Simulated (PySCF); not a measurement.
SiH₃Cl: NMR shielding calculation

System: SiH₃Cl (chlorosilane).
Method: GIAO WP04/pcSseg-2 NMR shielding, non-relativistic, gas phase (PySCF 2.14.0).

The geometry comes from this level: PBE0-D3(BJ)/def2-SVP. Figures and captions count atoms from 1; the log counts them from 0 in places.

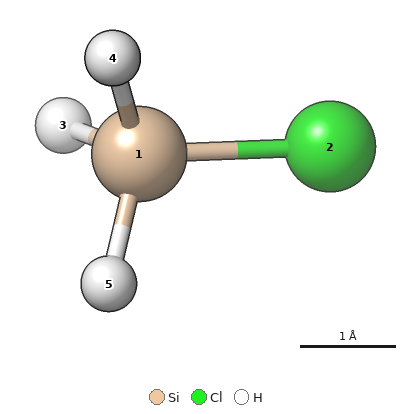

Fig. 1: The structure (ball-and-stick view, seen at a tilt; atoms are numbered from 1 in the order of the input). Bond lengths as drawn: Cl–Si 2.07 Å and H–Si 1.49 Å.

Input:
```
{"job": {"kind": "nmr", "xc": "WP04", "basis": "pcSseg-2", "pop": false}, "charge": 0, "multiplicity": 1}
Si     1.164099     0.919178    -0.417246
Cl     3.226844     0.843610    -0.295266
H      0.705614    -0.067343    -1.433819
H      0.755604     2.293649    -0.818468
H      0.591278     0.583531     0.915376
```

The first line tells a small driver script what to run in PySCF; the rest is the geometry in Å.

Machine: 1 CPU thread, shared host.

Launch command:
```bash
OMP_NUM_THREADS=1 python <driver script> task.json out
```

The program's output:
```
coarse grid: 5112 points
cycle   1  E = -759.1108549502  dE = -1.104e-01  |g| = 3.963e-01  |ddm| = 1.615e+00
cycle   2  E = -759.0978459322  dE =  1.301e-02  |g| = 4.504e-01  |ddm| = 7.060e-01
cycle   3  E = -759.1415740150  dE = -4.373e-02  |g| = 4.713e-02  |ddm| = 4.124e-01
cycle   4  E = -759.1420632191  dE = -4.892e-04  |g| = 1.386e-02  |ddm| = 4.659e-02
cycle   5  E = -759.1421065447  dE = -4.333e-05  |g| = 3.022e-03  |ddm| = 1.306e-02
cycle   6  E = -759.1421087823  dE = -2.238e-06  |g| = 2.990e-04  |ddm| = 2.288e-03
final grid: 39792 points
cycle   7  E = -759.1490534818  dE = -1.796e-05  |g| = 2.200e-03  |ddm| = 1.207e-02
cycle   8  E = -759.1490535340  dE = -5.227e-08  |g| = 1.337e-03  |ddm| = 2.385e-03
cycle   9  E = -759.1490538354  dE = -3.014e-07  |g| = 5.867e-04  |ddm| = 1.497e-03
cycle  10  E = -759.1490539087  dE = -7.335e-08  |g| = 6.535e-05  |ddm| = 4.886e-04
cycle  11  E = -759.1490539095  dE = -7.312e-10  |g| = 1.421e-05  |ddm| = 6.240e-05
```

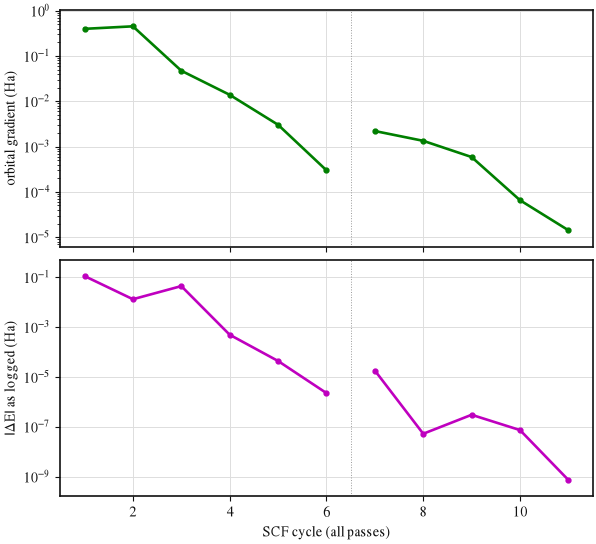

Fig. 2: Convergence of the self-consistent field: orbital gradient and size of the energy change against the SCF cycle. The dotted line marks the change from a coarse to the final integration grid. The first 6 cycles use a coarse grid, the final grid takes over at cycle 7, and the field converges after 11 cycles in all.

```
converged SCF energy = -759.1490539095

GIAO shielding tensors (ppm)
atom      isotropic    diamagn.    paramagn.     s11        s22        s33       span
  0 Si     363.264     878.023    -514.759    335.172    335.257    419.362     84.190
  1 Cl     997.104    1151.462    -154.358    977.144    977.236   1036.931     59.787
  2 H       27.191      29.352      -2.160     23.879     25.352     32.343      8.464
  3 H       27.191      28.285      -1.095     23.878     25.350     32.343      8.464
  4 H       27.192      29.631      -2.439     23.878     25.352     32.345      8.468
```

Results in brief:

```csv
quantity,value
outcome,converged
total energy,−759.149054 hartree
HOMO,−10.13 eV
LUMO,−1.89 eV
dipole moment,1.55 D
"isotropic shielding, Si",363.3 ppm
"isotropic shielding, Cl",997.1 ppm
"isotropic shielding, H",27.2 ppm
wall time,2.9 s
peak memory,0.59 GiB
```

Hardware used: one thread of Arm Neoverse V2. The machine was shared with other jobs.
